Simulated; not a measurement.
# Mg3H: one candidate structure

Aim: relax Mg3H from this start, RuBr3 type (P6_3/mcm, No. 193), and see where it ends.

Method: DFT PBE, scalar-relativistic, plane waves, PAW.

**1. The system as given**

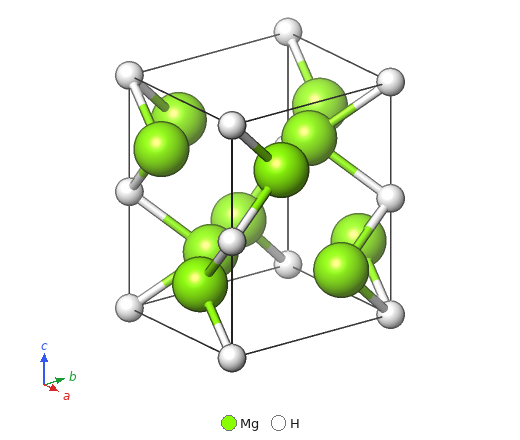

The starting structure, seen slightly off an axis (magnesium green, hydrogen white). Atoms on the faces are drawn again on the opposite ones.

Coordinates:

```
Mg H
1.0
     5.50363    0.00000    0.00000
    -2.75182    4.76628    0.00000
     0.00000    0.00000    4.97197
Mg H
6 2
Direct
  0.31150 0.31150 0.25000
  0.00000 0.31150 0.75000
  0.68850 0.00000 0.25000
  0.68850 0.68850 0.75000
  0.00000 0.68850 0.25000
  0.31150 0.00000 0.75000
  0.00000 0.00000 0.00000
  0.00000 0.00000 0.50000
```

**2. Quick check of gap, pressure and forces**

input.yaml reads:

```yaml
crystal:
  lattice:
    - [5.5036317994, 0.0, 0.0]
    - [-2.7518158997, 4.7662849513, 0.0]
    - [0.0, 0.0, 4.9719661252]
  atoms:
    - { symbol: Mg, position: [0.3115, 0.3115, 0.25] }
    - { symbol: Mg, position: [0.0, 0.3115, 0.75] }
    - { symbol: Mg, position: [0.6885, 0.0, 0.25] }
    - { symbol: Mg, position: [0.6885, 0.6885, 0.75] }
    - { symbol: Mg, position: [0.0, 0.6885, 0.25] }
    - { symbol: Mg, position: [0.3115, 0.0, 0.75] }
    - { symbol: H, position: [0.0, 0.0, 0.0] }
    - { symbol: H, position: [0.0, 0.0, 0.5] }
basis:
  ecutwfc: 420
kpoints:
  mp_grid: { grid: [6, 6, 4] }
hamiltonian:
  xc: pbe
scf:
  occupations: { method: gaussian, width: 0.1 }
  lower_state_search: "off"
output:
  forces: true
  stress: true
  eigenvalues: true
```

Launch:

```bash
dft run input.yaml --threads 1 --pin off --max-ram 2560MiB --backend cpu --events-out ev --progress --plain --runs-dir out
```

What it wrote, shortened:

```text
Warning: RAYON_NUM_THREADS=1 ignored (pool sized by the plan → 1); use --threads N
[...]
Pseudopotentials: kind: paw
Pseudopotential: Mg, paw, valence charge 10, recommended cutoff 420 eV (normal), Mg.paw
Pseudopotential: H, paw, valence charge 1, recommended cutoff 420 eV (normal), H.paw
Functional definition: PBE
[...]
Crystal: 8 atoms, lattice volume = 130.424 Å³
Basis set: ecut = 420 eV, 2519 PW (Γ), exchange–correlation on 80×80×72 points (8 copies of the dense FFT grid, shifted against one another)
Bands: 39, of which v1, the nominal top of the filled ones, is band 31 counted from 1 (30 counted from 0)
Symmetry: 24 space group operations
Space group: P63/mcm (ITA 193), of the structure as read, at distance tolerance 5.1e-5 Å
k-points: 21 of 144
[...]
SCF iter   1: F=—  HF=-11573.523257 eV  |F-HF|=—  |Δ(HF+E_count)|=         —  Δρ=2.14e-3  dr2=1.08e-2  ethr=1.77e-3  ⟨swp⟩=9.6  Hψ=4157  notcnv=0  defer=5
[...]
SCF iter   7: F=-11573.521302 eV  HF=-11573.521302 eV  |F-HF|=2.91e-10  |Δ(HF+E_count)|=   3.33e-8  Δρ=1.19e-6  dr2=2.06e-9  ethr=1.61e-10  ⟨swp⟩=4.0  Hψ=2367  notcnv=0
[...]
SCF converged after 7 iterations
Free energy (F): -11573.521302 eV
[...]
E sigma→0 (E₀):  -11573.508206 eV
Entropy (-TS):   -0.026192 eV (-3.274 meV/atom)
Fermi energy:    6.487837 eV
[...]
--- Forces (eV/Å), atoms counted from 1 ---
  atom   1  Mg     0.52628629     0.91155460     0.00000000
  atom   2  Mg    -0.52628629     0.91155460     0.00000000
  atom   3  Mg    -1.05257259     0.00000000     0.00000000
  atom   4  Mg    -0.52628629    -0.91155460     0.00000000
  atom   5  Mg     0.52628629    -0.91155460     0.00000000
  atom   6  Mg     1.05257259     0.00000000     0.00000000
  atom   7  H      0.00000000    -0.00000000    -0.00000000
  atom   8  H      0.00000000    -0.00000000     0.00000000
[...]
--- Stress (GPa, compression-positive) ---
        4.582330       0.000000       0.000000
        0.000000       4.582330       0.000000
        0.000000       0.000000       4.143927
  P = ⅓ Tr σ = 4.4362 GPa (44.362 kbar)
--- Band table (eV; the first three rows and the last of 21) ---
[...]
```

Run time: 4.4 s. Hardware: 1 thread of Arm Neoverse V2, shared host; peak memory 0.37 GiB.

Read-out: pressure 4.4 GPa, largest force 1.05 eV/Å, gap on this mesh none (metal). Stress or forces are large, so a loose relaxation on a coarse mesh comes first.

**3. Rough relaxation on the coarse mesh**

Changes to input.yaml since step 2:

```diff
@@ -27 +27,6 @@
   eigenvalues: true
+relax:
+  adjacent_minimum: "off"
+  f_tol: 0.04
+  max_steps: 70
+  cell: { stress_tol: 0.4 }
```

Launch:

```bash
dft run input.yaml --threads 1 --pin off --max-ram 2560MiB --backend cpu --events-out ev --progress --plain --runs-dir out
```

What it wrote:

```text
Warning: RAYON_NUM_THREADS=1 ignored (pool sized by the plan → 1); use --threads N
Engine: dft, aarch64-unknown-linux-gnu
[... 4 set-up lines as earlier in the session ...]
  parameter kappa = 0.804
  parameter beta = 0.06672455060314922
  exchange = pbe_x(kappa = kappa, mu = beta*pi^2/3)
  correlation = pbe_c(beta = beta)
Crystal: 8 atoms, lattice volume = 130.424 Å³
Basis set: ecut = 420 eV, 2519 PW (Γ), exchange–correlation on 80×80×72 points (8 copies of the dense FFT grid, shifted against one another)
Bands: 39, of which v1, the nominal top of the filled ones, is band 31 counted from 1 (30 counted from 0)
[... 2 set-up lines as earlier in the session ...]
k-points: 21 of 144
Non-local potential: Mg, projectors of the file, l = 0: 3, l = 1: 2, l = 2: 1
Non-local potential: H, projectors of the file, l = 0: 2, l = 1: 1
PAW form: soft (Blöchl's): semilocal exchange-correlation on the pseudo side does not see the compensation charge
PAW one-centre angular grid: Mg, 110 points (default); XC on 64 Gauss nodes
PAW one-centre angular grid: H, 110 points (default); XC on 64 Gauss nodes
Initial density: superposition of atomic densities (neutral atoms: chi_scale 0, normalization atom), corrected by the library's trained network
Initial wavefunctions: pseudopotential atomic-orbital guess
Functional: x = pbe(κ = 0.804, μ = 0.2195149727645171), c = pbe(β = 0.06672455060314922)
SCF iter   1: F=—  HF=-11573.523257 eV  |F-HF|=—  |Δ(HF+E_count)|=         —  Δρ=2.14e-3  dr2=1.08e-2  ethr=1.77e-3  ⟨swp⟩=9.6  Hψ=4157  notcnv=0  defer=5
preconditioner: auto → Kerker (q_TF=auto, 2.410 Å⁻¹)  [metal: Δε(μ)=0.056 eV  Ē_g=6.481 eV  σ=0.100 eV  W_gap=0.29  n_scr=26 (ndim 8)  ℏωp=12.2 eV  f_vac=0.000  D(μ)=5.17/eV (n_scr^D=46)]
SCF iter   2: F=—  HF=-11573.522512 eV  |F-HF|=—  |Δ(HF+E_count)|=   7.45e-4  Δρ=1.46e-3  dr2=5.26e-3  ethr=1.74e-5  ⟨swp⟩=1.3  Hψ=997  notcnv=0  defer=5
SCF iter   3: F=—  HF=-11573.521435 eV  |F-HF|=—  |Δ(HF+E_count)|=   1.08e-3  Δρ=2.39e-4  dr2=2.22e-4  ethr=8.48e-6  ⟨swp⟩=2.0  Hψ=872  notcnv=0  defer=5
SCF iter   4: F=—  HF=-11573.521386 eV  |F-HF|=—  |Δ(HF+E_count)|=   4.93e-5  Δρ=7.85e-5  dr2=1.42e-5  ethr=3.58e-7  ⟨swp⟩=2.0  Hψ=886  notcnv=0  defer=5
SCF iter   5: F=—  HF=-11573.521302 eV  |F-HF|=—  |Δ(HF+E_count)|=   8.41e-5  Δρ=1.80e-5  dr2=3.70e-7  ethr=2.29e-8  ⟨swp⟩=2.0  Hψ=919  notcnv=0  defer=5
SCF iter   6: F=—  HF=-11573.521302 eV  |F-HF|=—  |Δ(HF+E_count)|=   1.18e-8  Δρ=5.85e-6  dr2=1.26e-7  ethr=1.61e-10  ⟨swp⟩=8.3  Hψ=3798  notcnv=0
SCF iter   7: F=-11573.521302 eV  HF=-11573.521302 eV  |F-HF|=2.89e-10  |Δ(HF+E_count)|=   3.33e-8  Δρ=1.19e-6  dr2=2.06e-9  ethr=1.61e-10  ⟨swp⟩=4.0  Hψ=2367  notcnv=0
SCF 1 converged in 7 iterations: F = -11573.521302 eV  dr2 = 2.06e-9
relax step   1: F+E_penalty+E_count = -11573.52130169 eV  Δ(F+E_penalty+E_count) = +0.000e0 eV  max|allowed force component| = 1.053e0 eV/Å  Δτ_max = 0.0000 Å  P = +4.436 GPa  Ω = 130.424 Å³  (7 SCF iters, dr2 threshold 1.00e-7 eV, accepted)
Crystal: 8 atoms, lattice volume = 134.381 Å³
Basis set: ecut = 420 eV, 2633 PW (Γ), exchange–correlation on 80×80×72 points (8 copies of the dense FFT grid, shifted against one another)
Initial density: handed on by an earlier stage of this run
Initial wavefunctions: those handed on with the density
iter 1 solved again at ethr=2.09e-4 eV; its pass at ethr=3.10e-3 eV (dr2=1.29e-1 eV) is discarded
SCF iter   1: F=—  HF=-11573.943056 eV  |F-HF|=—  |Δ(HF+E_count)|=         —  Δρ=8.71e-3  dr2=1.30e-1  ethr=2.09e-4  ⟨swp⟩=1.1  Hψ=4516  notcnv=0
preconditioner: auto → Kerker (q_TF=auto, 2.398 Å⁻¹)  [metal: Δε(μ)=0.093 eV  Ē_g=6.155 eV  σ=0.100 eV  W_gap=0.49  n_scr=26 (ndim 8)  ℏωp=12.0 eV  f_vac=0.000  D(μ)=4.52/eV (n_scr^D=26)]
SCF iter   2: F=—  HF=-11573.922108 eV  |F-HF|=—  |Δ(HF+E_count)|=   2.09e-2  Δρ=4.84e-3  dr2=5.34e-2  ethr=2.09e-4  ⟨swp⟩=1.1  Hψ=823  notcnv=0
SCF iter   3: F=—  HF=-11573.908275 eV  |F-HF|=—  |Δ(HF+E_count)|=   1.38e-2  Δρ=9.09e-4  dr2=2.02e-3  ethr=8.61e-5  ⟨swp⟩=2.0  Hψ=1010  notcnv=0
SCF iter   4: F=—  HF=-11573.907702 eV  |F-HF|=—  |Δ(HF+E_count)|=   5.73e-4  Δρ=1.75e-4  dr2=3.52e-5  ethr=3.26e-6  ⟨swp⟩=2.0  Hψ=1008  notcnv=0
SCF iter   5: F=—  HF=-11573.907622 eV  |F-HF|=—  |Δ(HF+E_count)|=   7.94e-5  Δρ=5.74e-5  dr2=4.23e-6  ethr=5.69e-8  ⟨swp⟩=2.0  Hψ=1441  notcnv=0
SCF iter   6: F=-11573.907624 eV  HF=-11573.907624 eV  |F-HF|=6.56e-8  |Δ(HF+E_count)|=   1.39e-6  Δρ=1.64e-5  dr2=4.62e-7  ethr=1.29e-9  ⟨swp⟩=7.8  Hψ=3637  notcnv=0
SCF 2 converged in 6 iterations: F = -11573.907624 eV  dr2 = 4.62e-7
relax step   2: F+E_penalty+E_count = -11573.90762352 eV  Δ(F+E_penalty+E_count) = -3.863e-1 eV  max|allowed force component| = 3.884e-1 eV/Å  Δτ_max = 0.1948 Å  P = +1.235 GPa  Ω = 134.381 Å³  energy of the carried Pulay correction = -8.139e-4 eV  (6 SCF iters, dr2 threshold 8.00e-7 eV, accepted)
Crystal: 8 atoms, lattice volume = 138.417 Å³
Basis set: ecut = 420 eV, 2765 PW (Γ), exchange–correlation on 80×80×72 points (8 copies of the dense FFT grid, shifted against one another)
iter 1 solved again at ethr=6.02e-6 eV; its pass at ethr=3.10e-3 eV (dr2=3.73e-3 eV) is discarded
SCF iter   1: F=—  HF=-11574.006793 eV  |F-HF|=—  |Δ(HF+E_count)|=         —  Δρ=1.88e-3  dr2=3.72e-3  ethr=6.02e-6  ⟨swp⟩=1.8  Hψ=4383  notcnv=0
preconditioner: auto → Resta (q_TF=auto, 2.386 Å⁻¹)  ε∞=4.7  [insulator: Δε(μ)=0.124 eV  Ē_g=6.130 eV  σ=0.100 eV  W_gap=0.62  n_scr=26 (ndim 8)  ℏωp=11.8 eV  f_vac=0.000  D(μ)=3.35/eV (n_scr^D=20)  ε∞_Penn≈4.7]
SCF iter   2: F=—  HF=-11574.006072 eV  |F-HF|=—  |Δ(HF+E_count)|=   7.21e-4  Δρ=1.02e-3  dr2=1.23e-3  ethr=6.00e-6  ⟨swp⟩=1.0  Hψ=820  notcnv=0
SCF iter   3: F=—  HF=-11574.005803 eV  |F-HF|=—  |Δ(HF+E_count)|=   2.70e-4  Δρ=1.15e-4  dr2=2.20e-5  ethr=1.98e-6  ⟨swp⟩=2.0  Hψ=924  notcnv=0
SCF iter   4: F=—  HF=-11574.005770 eV  |F-HF|=—  |Δ(HF+E_count)|=   3.26e-5  Δρ=1.37e-5  dr2=2.34e-7  ethr=1.29e-9  ⟨swp⟩=5.7  Hψ=3824  notcnv=0
SCF iter   5: F=-11574.005770 eV  HF=-11574.005770 eV  |F-HF|=1.04e-8  |Δ(HF+E_count)|=   1.16e-8  Δρ=3.41e-6  dr2=1.10e-8  ethr=3.77e-10  ⟨swp⟩=2.5  Hψ=2481  notcnv=0
SCF 3 converged in 5 iterations: F = -11574.005770 eV  dr2 = 1.10e-8
relax step   3: F+E_penalty+E_count = -11574.00576998 eV  Δ(F+E_penalty+E_count) = -9.815e-2 eV  max|allowed force component| = 4.736e-2 eV/Å  Δτ_max = 0.0551 Å  P = -0.068 GPa  Ω = 138.417 Å³  energy of the carried Pulay correction = -1.619e-3 eV  (5 SCF iters, dr2 threshold 8.00e-7 eV, accepted)
Crystal: 8 atoms, lattice volume = 138.391 Å³
Basis set: ecut = 420 eV, 2741 PW (Γ), exchange–correlation on 80×80×72 points (8 copies of the dense FFT grid, shifted against one another)
iter 1 solved again at ethr=6.11e-8 eV; its pass at ethr=3.10e-3 eV (dr2=3.79e-5 eV) is discarded
SCF iter   1: F=—  HF=-11574.009449 eV  |F-HF|=—  |Δ(HF+E_count)|=         —  Δρ=2.47e-4  dr2=4.02e-5  ethr=6.11e-8  ⟨swp⟩=2.8  Hψ=4549  notcnv=0
preconditioner: auto → Resta (q_TF=auto, 2.387 Å⁻¹)  ε∞=4.7  [insulator: Δε(μ)=0.119 eV  Ē_g=6.136 eV  σ=0.100 eV  W_gap=0.58  n_scr=26 (ndim 8)  ℏωp=11.8 eV  f_vac=0.000  D(μ)=2.91/eV (n_scr^D=20)  ε∞_Penn≈4.7]
SCF iter   2: F=—  HF=-11574.009456 eV  |F-HF|=—  |Δ(HF+E_count)|=   7.39e-6  Δρ=1.36e-4  dr2=1.62e-5  ethr=6.11e-8  ⟨swp⟩=1.0  Hψ=819  notcnv=0
SCF iter   3: F=-11574.009458 eV  HF=-11574.009458 eV  |F-HF|=3.30e-8  |Δ(HF+E_count)|=   2.07e-6  Δρ=1.67e-5  dr2=2.14e-7  ethr=1.20e-9  ⟨swp⟩=4.3  Hψ=3516  notcnv=0
SCF 4 converged in 3 iterations: F = -11574.009458 eV  dr2 = 2.14e-7
relax step   4: F+E_penalty+E_count = -11574.00945814 eV  Δ(F+E_penalty+E_count) = -3.688e-3 eV  max|allowed force component| = 6.970e-3 eV/Å  Δτ_max = 0.0068 Å  P = -0.069 GPa  Ω = 138.391 Å³  energy of the carried Pulay correction = -1.614e-3 eV  (3 SCF iters, dr2 threshold 7.43e-7 eV, accepted)
Initial wavefunctions: pseudopotential atomic-orbital guess (no wavefunctions were taken with the density)
iter 1 solved again at ethr=1.00e-8 eV; its pass at ethr=3.10e-3 eV (dr2=6.21e-6 eV) is discarded
SCF iter   1: F=—  HF=-11574.011118 eV  |F-HF|=—  |Δ(HF+E_count)|=         —  Δρ=1.70e-4  dr2=1.93e-6  ethr=1.00e-8  ⟨swp⟩=3.1  Hψ=6101  notcnv=0
preconditioner: auto → Resta (q_TF=auto, 2.387 Å⁻¹)  ε∞=4.7  [insulator: Δε(μ)=0.120 eV  Ē_g=6.136 eV  σ=0.100 eV  W_gap=0.58  n_scr=26 (ndim 8)  ℏωp=11.8 eV  f_vac=0.000  D(μ)=2.91/eV (n_scr^D=20)  ε∞_Penn≈4.7]
SCF iter   2: F=—  HF=-11574.011231 eV  |F-HF|=—  |Δ(HF+E_count)|=   1.12e-4  Δρ=8.67e-5  dr2=5.30e-7  ethr=3.11e-9  ⟨swp⟩=2.0  Hψ=948  notcnv=0
SCF iter   3: F=—  HF=-11574.011267 eV  |F-HF|=—  |Δ(HF+E_count)|=   3.62e-5  Δρ=2.29e-6  dr2=6.22e-9  ethr=8.54e-10  ⟨swp⟩=2.0  Hψ=971  notcnv=0
SCF iter   4: F=-11574.011267 eV  HF=-11574.011267 eV  |F-HF|=2.44e-9  |Δ(HF+E_count)|=   1.17e-9  Δρ=9.76e-7  dr2=8.48e-10  ethr=8.26e-12  ⟨swp⟩=5.9  Hψ=2873  notcnv=0
SCF 5 converged in 4 iterations: F = -11574.011267 eV  dr2 = 8.48e-10
relax step   5: F+E_penalty+E_count = -11574.01126688 eV  Δ(F+E_penalty+E_count) = -1.809e-3 eV  max|allowed force component| = 6.842e-3 eV/Å  Δτ_max = 0.0000 Å  P = -0.061 GPa  Ω = 138.391 Å³  stress off target by 1.25e-1 GPa  SCF on the basis re-selected at this cell (its energy is not comparable with the rows above)  (4 SCF iters)
basis re-selected at this cell: Δ(F+E_penalty+E_count) = -1.809e-3 eV, ΔP = +0.008 GPa vs the last step (what re-selecting the basis moved, of the pressure what is left beyond the Pulay correction that the steps carried, after the strain that the cell walked since its last selection, with what the two solves' SCF thresholds leave and, on support functions, any second-order correction that the steps lacked; it is no measure of the basis error at this ecutwfc). This SCF's stress stands 1.25e-1 GPa from its target on what of the cell is left free (relax.cell.stress_tol is 4.00e-1 GPa) and its largest allowed force component is 6.84e-3 eV/Å (relax.f_tol is 4.00e-2 eV/Å): within both
SCF converged after 4 iterations
Free energy (F): -11574.011267 eV
Harris-Foulkes:  -11574.011267 eV  (|F-HF|=2.44e-9)
Internal energy: -11573.996703 eV  (E = F + TS)
E sigma→0 (E₀):  -11574.003985 eV
Entropy (-TS):   -0.014564 eV (-1.820 meV/atom)
Fermi energy:    5.944245 eV
--- Per-component energies (eV) ---
  E_band       = -2136.198629
  E_kinetic    = 477.198926
  E_local      = -9663.881986  (includes V_loc(G=0)·N_el)
  E_nonlocal   = 576.739486
  E_hartree    = 3444.906482
  E_xc         = -189.369651
  E_vxc        = -244.444879  (∫ρ·V_xc dr)
  E_paw        = -1756.429835  (= ΣΔE_a)
  E_vpaw       = -171.621151  (= ΣTr[D̂ρ^β])
  E_aug_tail   = -0.002143  (compensation charges beyond the density's cutoff)
  E_ewald      = -4463.157983
  E_smearing   = -0.014564  (= −TS)
  E_closure    = 0.000000  (closes the sum)
  Σ components = -11574.011267   (vs F -11574.011267, Δ=0.00e0)
--- Forces (eV/Å), atoms counted from 1 ---
  atom   1  Mg     0.00342117     0.00592564     0.00000000
  atom   2  Mg    -0.00342117     0.00592564     0.00000000
  atom   3  Mg    -0.00684234     0.00000000     0.00000000
  atom   4  Mg    -0.00342117    -0.00592564     0.00000000
  atom   5  Mg     0.00342117    -0.00592564     0.00000000
  atom   6  Mg     0.00684234     0.00000000     0.00000000
  atom   7  H      0.00000000     0.00000000     0.00000000
  atom   8  H      0.00000000    -0.00000000    -0.00000000
  max |Σ_I F_I| component: 2.60e-17 eV/Å
--- Stress (GPa, compression-positive) ---
       -0.029482       0.000000       0.000000
       -0.000000      -0.029482       0.000000
        0.000000       0.000000      -0.124676
  P = ⅓ Tr σ = -0.0612 GPa (-0.612 kbar)
--- Band table (eV; the first three rows and the last of 21) ---
  k-point 0: bands = ["-70.1726", "-70.1696", "-70.1691", "-70.1691", "-70.1690", "-70.1690", "-36.9452", "-36.9336", "-36.9331", "-36.9284", "-36.9284", "-36.9284", "-36.9284", "-36.9260", "-36.9260", "-36.9252", "-36.9252", "-36.9241", "-36.9230", "-36.9147", "-36.9147", "-36.9126", "-36.9098", "-36.9098", "-2.3942", "1.5263", "2.1760", "4.4318", "4.8995", "4.8995", "5.2366", "5.2366", "5.2645", "6.5462", "9.4568", "9.4896", "9.4896", "9.9553", "9.9553"]
  k-point 1: bands = ["-70.1721", "-70.1700", "-70.1691", "-70.1691", "-70.1690", "-70.1690", "-36.9405", "-36.9339", "-36.9339", "-36.9336", "-36.9336", "-36.9322", "-36.9316", "-36.9255", "-36.9245", "-36.9205", "-36.9205", "-36.9201", "-36.9201", "-36.9174", "-36.9140", "-36.9140", "-36.9105", "-36.9105", "-2.0645", "0.3799", "2.4764", "4.5023", "5.2010", "5.2010", "5.5201", "5.5201", "5.5881", "7.1853", "8.0996", "8.0996", "8.1816", "8.4528", "8.4528"]
  k-point 2: bands = ["-70.1711", "-70.1711", "-70.1691", "-70.1691", "-70.1691", "-70.1691", "-36.9364", "-36.9364", "-36.9364", "-36.9364", "-36.9289", "-36.9289", "-36.9289", "-36.9289", "-36.9280", "-36.9280", "-36.9176", "-36.9176", "-36.9176", "-36.9176", "-36.9123", "-36.9123", "-36.9123", "-36.9123", "-1.0993", "-1.0993", "3.3433", "3.3433", "5.8605", "5.8605", "5.8605", "5.8605", "6.5602", "6.5602", "7.1811", "7.1811", "7.1811", "7.1811", "10.2912"]
  k-point 20: bands = ["-70.1698", "-70.1698", "-70.1698", "-70.1698", "-70.1697", "-70.1697", "-36.9361", "-36.9361", "-36.9359", "-36.9359", "-36.9359", "-36.9359", "-36.9204", "-36.9204", "-36.9204", "-36.9204", "-36.9200", "-36.9200", "-36.9167", "-36.9167", "-36.9165", "-36.9165", "-36.9165", "-36.9165", "-0.4203", "-0.4203", "2.4106", "2.4106", "2.4106", "2.4106", "6.9441", "6.9441", "8.3938", "8.3938", "8.3938", "8.3938", "11.1201", "11.1201", "12.7601"]
--- Relaxed structure (4 steps of the walk, 4 accepted, 1 SCFs on fresh bases) ---
  F+E_penalty+E_count = -11574.01126688 eV   max|allowed force component| = 6.842e-3 eV/Å   (the final SCF, on the basis selected at the relaxed cell)
  cell:  # Å, volume = 138.3913 Å³
    - [5.55459276762065, 0.0, 0.0]
    - [-2.777296383810325, 4.810418444436796, 0.0]
    - [0.0, 0.0, 5.179332132816015]
  atoms:
    - { symbol: Mg, position: [0.3356565598710668, 0.3356565598710668, 0.25] }
    - { symbol: Mg, position: [-2.7755575615628914e-17, 0.3356565598710668, 0.75] }
    - { symbol: Mg, position: [0.6643434401289333, 3.1391303988509515e-18, 0.25] }
    - { symbol: Mg, position: [0.6643434401289332, 0.6643434401289332, 0.75] }
    - { symbol: Mg, position: [-5.551115123125783e-17, 0.6643434401289332, 0.25] }
    - { symbol: Mg, position: [0.33565655987106685, 3.1391303988509515e-18, 0.75] }
    - { symbol: H, position: [4.0727944869636587e-19, 3.1391303988509515e-18, -2.679224900821813e-34] }
    - { symbol: H, position: [4.0727944869636625e-19, 3.1391303988509523e-18, 0.5] }
```

It took 24 s on 1 thread of Arm Neoverse V2, shared host; peak memory 0.39 GiB.

Relaxation path:

```
step  energy from step 1 (eV/cell)  largest force component (eV/Å)  pressure (GPa)  volume (Å³)
   1                        0.0000                          1.0526            4.44       130.42
   2                       -0.3863                          0.3884            1.23       134.38
   3                       -0.4845                          0.0474           -0.07       138.42
   4                       -0.4882                          0.0070           -0.07       138.39
   5                       -0.4900                          0.0068           -0.06       138.39
```

Step 1 is the start. Step 5 repeats the geometry before it on a plane-wave basis chosen anew for that cell, so its energy need not be comparable with the rows above.

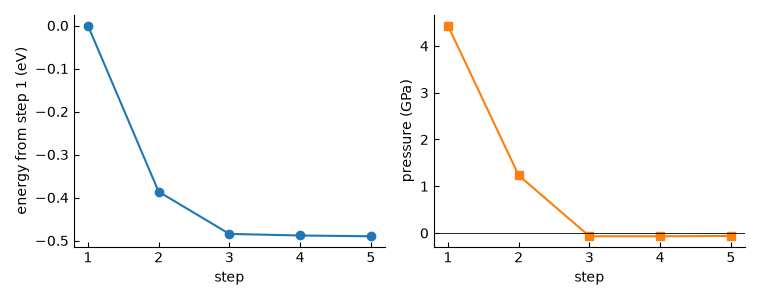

Energy and pressure along the relaxation.

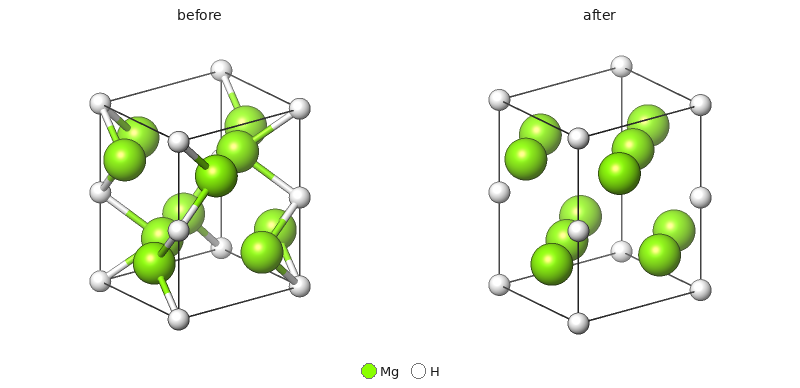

Before and after, at one scale.

|  | before | after | change |
| --- | --- | --- | --- |
| a (Å) | 5.504 | 5.555 | +0.9 % |
| b (Å) | 5.504 | 5.555 | +0.9 % |
| c (Å) | 4.972 | 5.179 | +4.2 % |
| volume (Å³/atom) | 16.30 | 17.30 | +6.1 % |
| shortest distance (Å) | 2.118 | 2.270 | +7.2 % |
| space group (0.01 Å) | P6_3/mcm | P6_3/mcm | same |

Forces and stress were held to the start's 24 operations: a distortion of lower symmetry was not tested.

(Part 1 of 2 ends here.)
